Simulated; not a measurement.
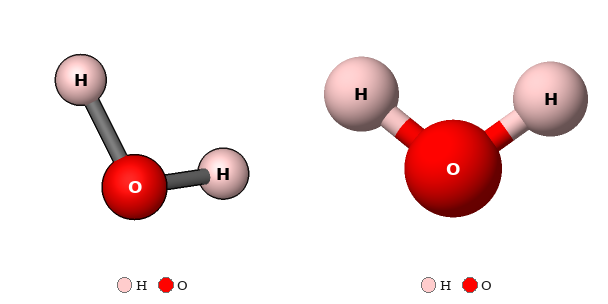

The same structure drawn twice, from different directions.

The geometry was computed by an optimisation with PBE0-D4/def2-TZVP.

Give the formula.

H2O, 3 atoms: 2 hydrogen and 1 oxygen.

Count the bonded pairs by element.

2 O–H. Sticks follow a distance rule.

What is the point group of this geometry?

C2v.

More results for the same structure follow; atom numbers are the same in all pictures, views and colours differ.

### Shape

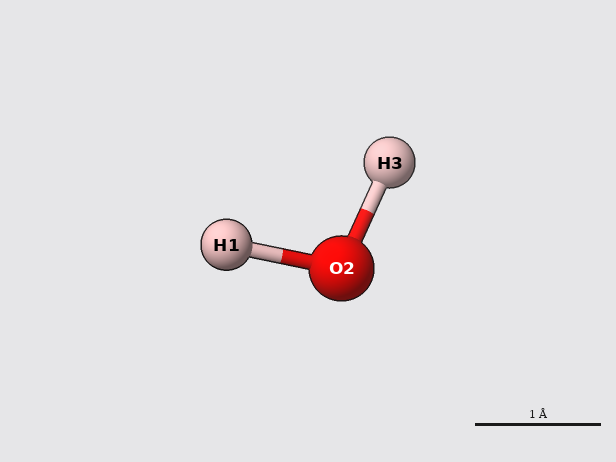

The atoms are numbered.

Give the bond lengths.

```json
{"bond": "H1–O2", "length (Å)": "0.960"}
{"bond": "O2–H3", "length (Å)": "0.960"}
```

### Vibrations

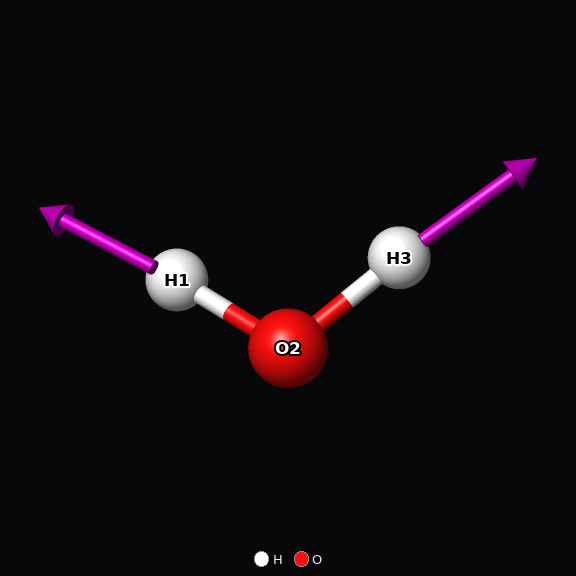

The arrows show one normal mode. Harmonic vibrations computed with RKS PBE0-D4/def2-TZVP at a stationary point of the same level.

What kind of motion is it?

Mostly in-phase stretching of 2 O–H bonds.

At what wavenumber does it lie?

3851 cm⁻¹; it is mode 2 of 3 counted from the lowest.

### Dipole moment

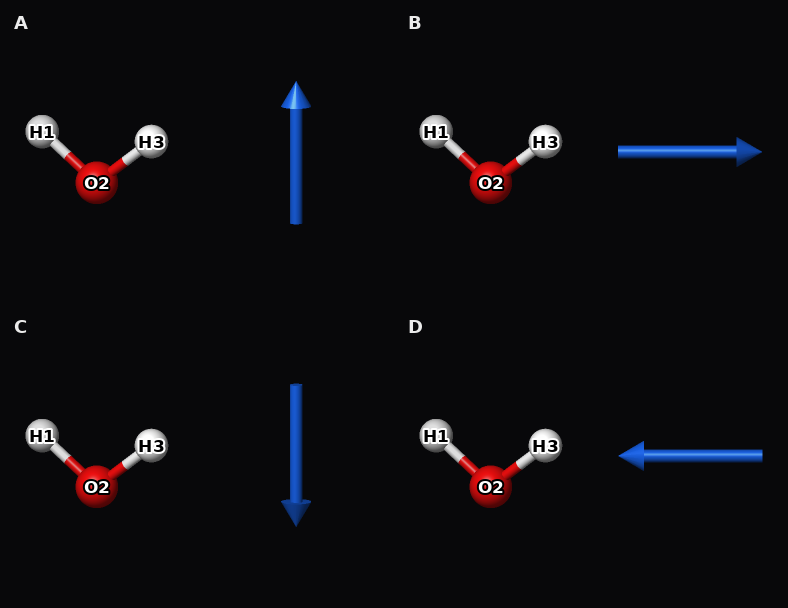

The same molecule four times, each with an arrow. Level of theory: RKS PBE0-D4/def2-TZVP.

Which arrow points along the dipole moment, from the negative to the positive end?

A. The dipole moment is 2.07 D; it points from the side of O2 to the side of H1, H3 (the outermost atoms at the two ends).

### Charges

The questions are on Mulliken charges. Properties computed with RKS PBE0-D4/def2-TZVP.

List the Mulliken charges.

```
atom  value (e)
  H1       0.32
  O2      −0.65
  H3       0.32
```

Mulliken values depend strongly on the basis set and can even reverse the polarity of a bond.

Wall time of the runs with 3 atoms in the input: PBE0-D4/def2-TZVP vibrational analysis, 0.65 s; PBE0-D4/def2-TZVP relaxation, 0.75 s. They ran on 4 threads of AMD EPYC 7R13. Launch command: `dft run in.yaml --threads 4 --pin off --events-out ev --progress --plain --max-ram 66560MiB --backend cpu`. The times give a sense of scale, and aren't a controlled comparison. The hosts were shared with other jobs. The program was a development build.
